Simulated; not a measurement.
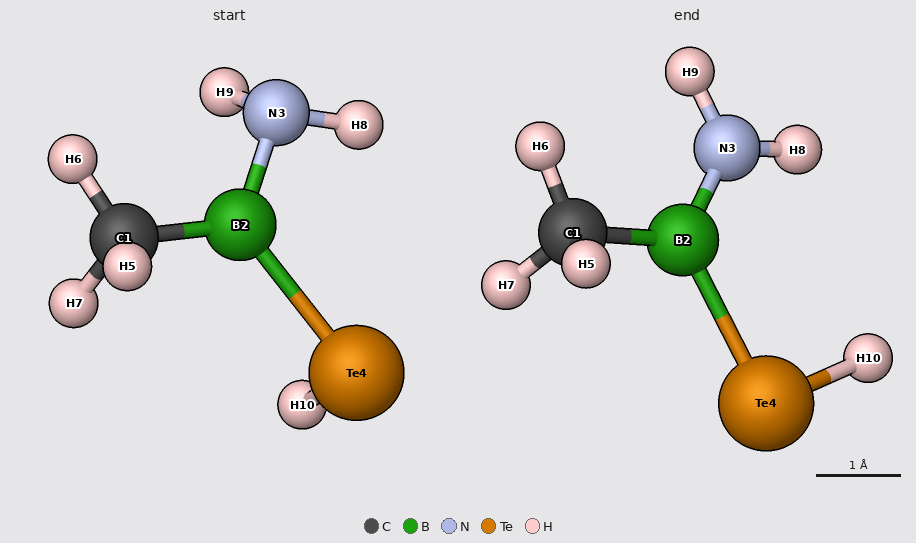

The structure of CH₆BNTe (coarse preliminary run) before (left) and after (right) a relaxation, at one scale.

A ball-and-stick model, seen from a free direction.

The start comes from a force field.

All numbers below come from an electronic-structure code, RKS PBE-D4/def2-SVP.

Input file:
```yaml
crystal:
  periodic: [false, false, false]
  atoms:
    - {symbol: C, position_ang: [-1.123000, 0.676300, -0.232700]}
    - {symbol: B, position_ang: [0.005000, -0.335500, -0.114400]}
    - {symbol: N, position_ang: [0.144400, -1.136700, 1.153600]}
    - {symbol: Te, position_ang: [1.473300, -0.616500, -1.816900]}
    - {symbol: H, position_ang: [-1.823500, 0.431400, -1.112500]}
    - {symbol: H, position_ang: [-1.771300, 0.755100, 0.687700]}
    - {symbol: H, position_ang: [-0.719300, 1.731700, -0.422700]}
    - {symbol: H, position_ang: [1.057600, -1.728000, 1.043900]}
    - {symbol: H, position_ang: [0.401700, -0.441200, 1.971300]}
    - {symbol: H, position_ang: [2.438500, 0.612300, -1.154400]}
basis:
  gaussian: {orbitals: def2-SVP}
hamiltonian: {xc: pbe, dispersion: d4}
relax: {f_tol: 0.03, max_steps: 200}
```

Run as
```bash
dft run in.yaml --threads 4 --pin off --events-out ev --progress --plain --max-ram 10444MiB
```

### Describe what moved and what it gained.

After 12 geometry steps the energy has fallen by 110.3 kJ/mol. Largest force component: 3.3 eV/Å at the start, 0.011 eV/Å at the end. The largest move after the best rigid fit is that of H10, 1.44 Å. By element the largest moves are H 1.44 Å, Te 0.72 Å, N 0.57 Å, B 0.33 Å, C 0.15 Å. Near-neighbour distances that change, for instance: B2–N3 1.506 → 1.402 Å, N3–H9 1.104 → 1.022 Å, N3–H8 1.093 → 1.019 Å, C1–B2 1.520 → 1.581 Å. Among the angles between lasting bonds that change: B2–N3–H8 106.3° → 124.8°, B2–N3–H9 108.1° → 121.6°, H8–N3–H9 102.7° → 113.6°. Among other motions, groups turn about B2–Te4 by about 90°.

Timing: the run behind this (10 atoms in its input) took 12 s of wall time on 4 threads of Intel Xeon Platinum 8581C. The host was shared, and the program was a development build.
